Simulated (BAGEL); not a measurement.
# FCI/STO-3G (density fitting with qzvpp-jkfit) run of SiH2Cl2 (dichlorosilane (DCS))

What is the vertical singlet–triplet gap of SiH2Cl2 (dichlorosilane (DCS)) at FCI/STO-3G (density fitting with qzvpp-jkfit)? 

The calculation is run with BAGEL 1.2.2.

15 further runs of the same task are left out: 2 that didn't finish, 13 set aside as unsound or not needed.

## (1) The system as given

The species is SiH2Cl2 (5 atoms), meant as a singlet with charge 0. As SMILES, `Cl[SiH2]Cl`. The shape is that of a PBE0-D4/def2-TZVP optimisation.

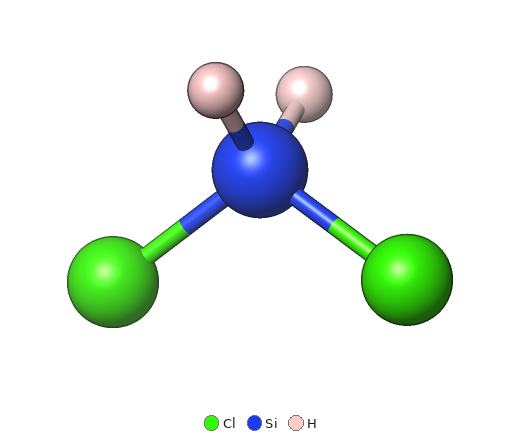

Viewed from a chosen angle; chlorine green, silicon blue, hydrogen pink.

## (2) A single-point energy at FCI/STO-3G (density fitting with qzvpp-jkfit)

fci.json

```json
{ "bagel" : [

{
  "title" : "molecule",
  "basis" : "sto-3g",
  "df_basis" : "qzvpp-jkfit",
  "angstrom" : true,
  "geometry" : [
    { "atom" : "Cl", "xyz" : [      -1.036100,      -0.393400,       1.609300 ] },
    { "atom" : "Si", "xyz" : [       0.136800,      -0.071700,      -0.028900 ] },
    { "atom" : "Cl", "xyz" : [      -0.799200,       1.196800,      -1.324000 ] },
    { "atom" : "H", "xyz" : [       0.352000,      -1.362200,      -0.711200 ] },
    { "atom" : "H", "xyz" : [       1.396500,       0.556600,       0.413400 ] }
  ]
},

{
  "title" : "hf"
},

{
  "title" : "fci",
  "nstate" : 1,
  "ncore" : 15
}

]}
```

Launch:

```
$ BAGEL_NUM_THREADS=1 BAGEL fci.json > fci.out
```

What it wrote:

```text
* using 1 threads per process

  ===============================================================
  ===============================================================

  *** Geometry ***

  { "atom" : "Cl", "xyz" : [     -1.957945,     -0.743418,      3.041136 ] },
  { "atom" : "Si", "xyz" : [      0.258515,     -0.135493,     -0.054613 ] },
  { "atom" : "Cl", "xyz" : [     -1.510269,      2.261624,     -2.501997 ] },
  { "atom" : "H", "xyz" : [      0.665184,     -2.574185,     -1.343973 ] },
  { "atom" : "H", "xyz" : [      2.639003,      1.051822,      0.781213 ] },

  Number of auxiliary basis functions:      420

  Since a DF basis is specified, we compute 2- and 3-index integrals:
    o Being stored without compression. Storage requirement is 0.003 GB

  Number of basis functions:       29
  Number of electrons      :       50

    * METHOD: MOLECULE                             0.11

  *** RHF ***

  === Nuclear Repulsion ===
   191.9634209879

      * DIIS with orbital gradients will be used.

  === RHF iteration (sto-3g) ===
      0      -1195.96217495          0.01181061           0.02
      1      -1196.02748829          0.00187912           0.02
      2      -1196.02889939          0.00040649           0.02
      3      -1196.02902484          0.00004763           0.02
      4      -1196.02902686          0.00000582           0.01
      5      -1196.02902689          0.00000063           0.01
      6      -1196.02902689          0.00000014           0.01
      7      -1196.02902689          0.00000004           0.01
      8      -1196.02902689          0.00000001           0.01
    * SCF iteration converged.

    * Permanent dipole moment:
           (   -1.048401,     0.470651,     0.170561) a.u.

    * METHOD: HF                                   0.20

  ---------------------------
        FCI calculation
  ---------------------------

  Performs exactly the same way as Knowles & Handy 1984 CPL

  o alpha-beta strings
      length:          2002
  o size of the space
      determinant space:  1002001
      spin-adapted space: 273273

  o single displacement lists (alpha)
      length:         50050
  o single displacement lists (beta)
      length:         50050

     guess   0:   closed 1111111111....       open ..............

  === FCI iteration ===

      0  0     -1196.02902689     2.94e-04      1.96
      1  0     -1196.08758135     1.06e-04      1.96
      2  0     -1196.09252149     4.13e-05      1.98
      3  0     -1196.09316088     1.45e-05      2.02
      4  0     -1196.09322462     5.38e-06      2.02
      5  0     -1196.09323344     1.86e-06      2.07
      6  0     -1196.09323434     6.57e-07      2.06
      7  0     -1196.09323446     2.17e-07      2.04
      8  0     -1196.09323447     6.98e-08      2.03
      9  0     -1196.09323447     2.45e-08      2.02
     10  0     -1196.09323447     8.20e-09      2.02
     11  0     -1196.09323447     3.17e-09      2.01
     12  0     -1196.09323447     1.11e-09      2.01
     13  0     -1196.09323447     3.67e-10      2.02
     14  0     -1196.09323447     1.21e-10      2.03
     15  0 *   -1196.09323447     4.25e-11      1.87

     * ci vector, state   0, <S^2> = -0.0000
       2222222222....     0.9749616200

    * METHOD: FCI                                 32.70

  ===============================================================
```

It took 33 s on 1 thread of Arm Neoverse V1, shared host; peak memory 1.9 GiB.

## (3) The triplet at the same level

job.json

```json
{ "bagel": [

{
  "title": "molecule",
  "basis": "sto-3g",
  "df_basis": "qzvpp-jkfit",
  "angstrom": true,
  "geometry": [
    { "atom": "Cl", "xyz": [   -1.036100,   -0.393400,    1.609300 ] },
    { "atom": "Si", "xyz": [    0.136800,   -0.071700,   -0.028900 ] },
    { "atom": "Cl", "xyz": [   -0.799200,    1.196800,   -1.324000 ] },
    { "atom": "H", "xyz": [    0.352000,   -1.362200,   -0.711200 ] },
    { "atom": "H", "xyz": [    1.396500,    0.556600,    0.413400 ] }
  ]
},
{ "title": "hf" },
{ "title": "fci", "nstate": 1, "ncore": 15, "nspin": 2 }

]}
```

Launch:

```
$ BAGEL_NUM_THREADS=1 BAGEL job.json > job.out
```

What it wrote:

```text
* using 1 threads per process

  ===============================================================
  ===============================================================

  *** Geometry ***

  { "atom" : "Cl", "xyz" : [     -1.957945,     -0.743418,      3.041136 ] },
  { "atom" : "Si", "xyz" : [      0.258515,     -0.135493,     -0.054613 ] },
  { "atom" : "Cl", "xyz" : [     -1.510269,      2.261624,     -2.501997 ] },
  { "atom" : "H", "xyz" : [      0.665184,     -2.574185,     -1.343973 ] },
  { "atom" : "H", "xyz" : [      2.639003,      1.051822,      0.781213 ] },

  Number of auxiliary basis functions:      420

  Since a DF basis is specified, we compute 2- and 3-index integrals:
    o Being stored without compression. Storage requirement is 0.003 GB

  Number of basis functions:       29
  Number of electrons      :       50

    * METHOD: MOLECULE                             0.11

  *** RHF ***

  === Nuclear Repulsion ===
   191.9634209879

      * DIIS with orbital gradients will be used.

  === RHF iteration (sto-3g) ===
      0      -1195.96217495          0.01181061           0.02
      1      -1196.02748829          0.00187912           0.02
      2      -1196.02889939          0.00040649           0.02
[... 5 lines of this table left out ...]
      8      -1196.02902689          0.00000001           0.02
    * SCF iteration converged.

    * Permanent dipole moment:
           (   -1.048401,     0.470651,     0.170561) a.u.

    * METHOD: HF                                   0.20

  ---------------------------
        FCI calculation
  ---------------------------

  Performs exactly the same way as Knowles & Handy 1984 CPL

  o alpha-beta strings
      length:          2366
  o size of the space
      determinant space:  728728
      spin-adapted space: 455455

  o single displacement lists (alpha)
      length:         16016
  o single displacement lists (beta)
      length:        108108

[... 80 lines left out ...]
     55  0     -1195.75057390     1.04e-08      1.52
    ** throwing out 1 trial vectors **
     56  0     -1195.75057390     8.65e-09      1.54
    ** throwing out 1 trial vectors **
     57  0     -1195.75057390     1.09e-08      1.55
    ** throwing out 1 trial vectors **
     58  0     -1195.75057390     1.48e-08      1.51
    ** throwing out 1 trial vectors **
     59  0     -1195.75057390     1.50e-08      1.50
    ** throwing out 1 trial vectors **
     60  0     -1195.75057390     1.16e-08      1.47
    ** throwing out 1 trial vectors **
     61  0     -1195.75057390     8.06e-09      1.49
    ** throwing out 1 trial vectors **
     62  0     -1195.75057390     4.62e-09      1.51
    ** throwing out 1 trial vectors **
     63  0     -1195.75057390     2.26e-09      1.52
    ** throwing out 1 trial vectors **
     64  0     -1195.75057390     9.79e-10      1.50
    ** throwing out 1 trial vectors **
     65  0     -1195.75057390     4.26e-10      1.49
    ** throwing out 1 trial vectors **
     66  0     -1195.75057390     2.04e-10      1.48
    ** throwing out 1 trial vectors **
     67  0     -1195.75057390     1.25e-10      1.48
    ** throwing out 1 trial vectors **
     68  0 *   -1195.75057390     8.95e-11      1.35

     * ci vector, state   0, <S^2> = 2.0000
       222222222aa...    -0.8682867796
       222222a222.a..    -0.3888983722
       222a222222..a.    -0.0883566069
       222a222222a...     0.0764815489
       22a2222222...a     0.0568801101
       2222a2222a2...     0.0556362629
       22222aa2222...    -0.0549779986

    * METHOD: FCI                                101.95

  ===============================================================
```

Wall time 1.7 min (1 thread of Arm Neoverse V1, shared host); peak memory 1.4 GiB.

## (4) What came out

At FCI/STO-3G (density fitting with qzvpp-jkfit), 15 core orbitals frozen:

| quantity | value |
| --- | --- |
| singlet: total energy | -1196.09323 Eh |
| triplet: total energy | -1195.75057 Eh |
| vertical energy of the triplet above the singlet | 9.324 eV |

What this shows: At this shape the triplet lies 9.32 eV (215 kcal/mol) above the singlet. In a minimal basis such a difference can be off by several eV, whatever the method.
